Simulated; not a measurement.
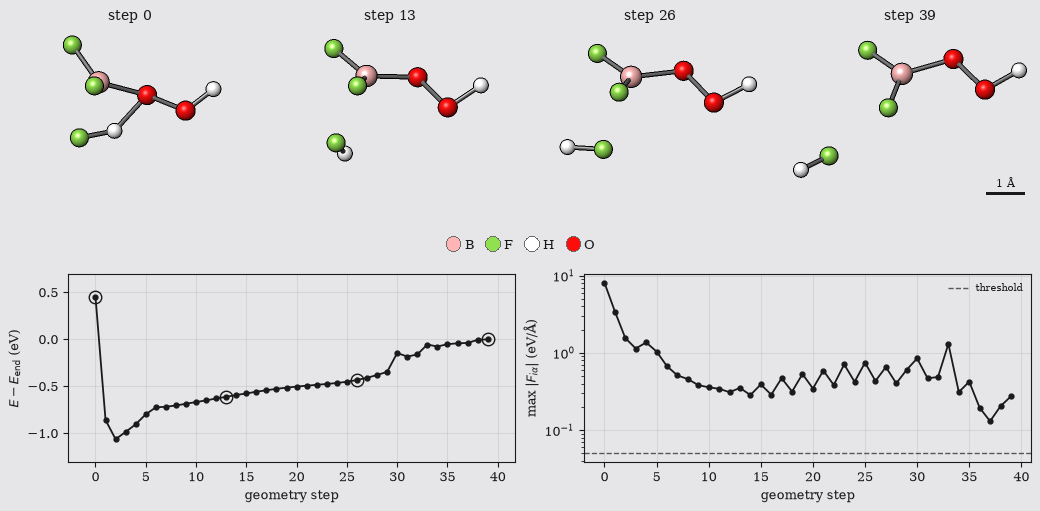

Frames of a saddle-point search of BH2O2F3, marked on the history of the run. The picture is a ball-and-stick view, seen at a tilt.

Method: RKS PBE-D4/STO-3G.

The input:
```yaml
crystal:
  periodic: [false, false, false]
  atoms:
    - {symbol: B, position_ang: [-0.725071, -0.187708, -0.364372]}
    - {symbol: F, position_ang: [0.307837, -0.188143, -1.658699]}
    - {symbol: F, position_ang: [-0.841735, -1.370306, -0.057519]}
    - {symbol: F, position_ang: [-1.843379, 0.546987, -0.723822]}
    - {symbol: H, position_ang: [0.671054, 0.359115, -0.925583]}
    - {symbol: O, position_ang: [0.297687, 0.583082, 0.307737]}
    - {symbol: O, position_ang: [1.077287, -0.106452, 1.268082]}
    - {symbol: H, position_ang: [0.995721, 0.319644, 2.093998]}
basis:
  gaussian: {orbitals: STO-3G}
hamiltonian: {xc: pbe, dispersion: d4}
saddle:
  f_tol: 0.05
  max_steps: 40
  mode_guess:
    - [-0.0605, 0.1121, 0.4330]
    - [0.3529, 0.1381, -0.0364]
    - [-0.0035, -0.0142, -0.0131]
    - [0.0193, -0.0178, -0.0363]
    - [-0.0329, -0.1980, -0.6867]
    - [-0.2667, 0.0204, 0.2382]
    - [-0.0375, -0.0067, 0.0388]
    - [0.0290, -0.0339, 0.0624]
```

Run as
```bash
dft run in.yaml --threads 4 --pin off --events-out ev --progress --plain --max-ram 9574MiB
```

Q: Describe the path.

A: The relaxation stopped without meeting its thresholds, so the last structure isn't shown to be converged. It used up its limit of 40 steps. Over 39 geometry steps the energy falls by 0.451 eV. Largest force component: 8.1 eV/Å at the start, 0.27 eV/Å at the end. The largest move after the best rigid fit is that of H5, 2.68 Å. Largest moves by element: H 2.68 Å, O 1.23 Å, F 1.17 Å, B 0.65 Å. Near-neighbour distances that change, for instance: H5–O6 1.308 → 4.995 Å, B1–H5 1.601 → 3.738 Å, B1–F2 1.656 → 3.156 Å, O7–H8 0.933 → 1.050 Å. Bond angles that change, for instance: O6–O7–H8 109.3° → 95.9°, B1–O6–O7 116.4° → 106.8°, F3–B1–O6 117.7° → 122.6°. Among other motions, groups turn about O6–O7 by about 50°. Cost: 2 min on 4 threads of Intel Xeon @ 2.50GHz, on a shared host. From step 0 to 13: H5 moves most (1.14 Å), energy −1.063 eV. From step 13 to 26: H5 moves most (0.94 Å), energy +0.179 eV. From step 26 to 39: F2 moves most (1.07 Å), energy +0.433 eV.

Limits of the set-up: STO-3G is a minimal basis, so the numbers are rough.
